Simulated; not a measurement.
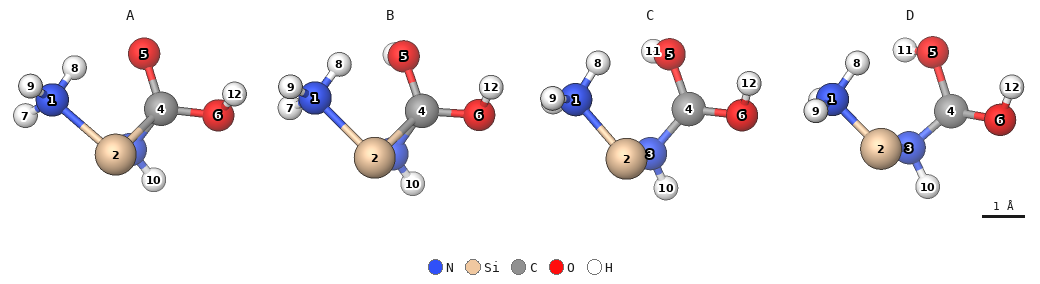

4 geometries from one relaxation of CH6N2O2Si, in shuffled order. Style: ball-and-stick. Shown at a tilt.

The run was meant to prepare an end point of a later path (hydrogen shift) calculation, from a guessed geometry; whether the relaxed structure still is that end point isn't judged here.

All numbers below come from RKS PBE-D4/def2-SVP. (no spin polarisation; force threshold 0.02 eV/Å; at most 50 steps)

> Put them in the order of the run, from the start to the converged end.

D, C, B, A. They are steps 0, 2, 5, 13, at +123.1 kcal/mol, +44.0 kcal/mol, +3.27 kcal/mol relative to the last. After 11 accepted moves (13 points after the start) the energy has fallen by 123.1 kcal/mol. Largest force component: 8.5 eV/Å at the start, 0.019 eV/Å at the end. The line search rejected the trial steps at points 8, 11 of the run, counted from 0. The atom that moves furthest after the best rigid fit is H9 (0.62 Å). By element the largest moves are H 0.62 Å, C 0.60 Å, Si 0.44 Å, O 0.36 Å, N 0.17 Å. Some distances before and after: Si2–H9 1.980 → 2.695 Å, Si2–C4 2.423 → 1.939 Å, N1–Si2 1.693 → 2.061 Å, Si2–N3 1.593 → 1.871 Å. Bond angles that change, for instance: Si2–N3–C4 110.4° → 70.6°, Si2–N1–H9 89.6° → 117.5°, H7–N1–H9 136.5° → 109.6°.

Timing: the PBE-D4/def2-SVP relaxation behind this (12 atoms in its input) took 55 s of wall time on 2 threads of Intel Xeon Platinum 8259CL (Skylake/Cascade Lake), with a peak memory of 0.18 GiB. Command: `dft run input.yaml --threads 2 --pin off --max-ram 3072MiB --backend cpu --events-out ev --progress --plain --runs-dir out`. The host was shared, so the time is rough. The program was a development build.
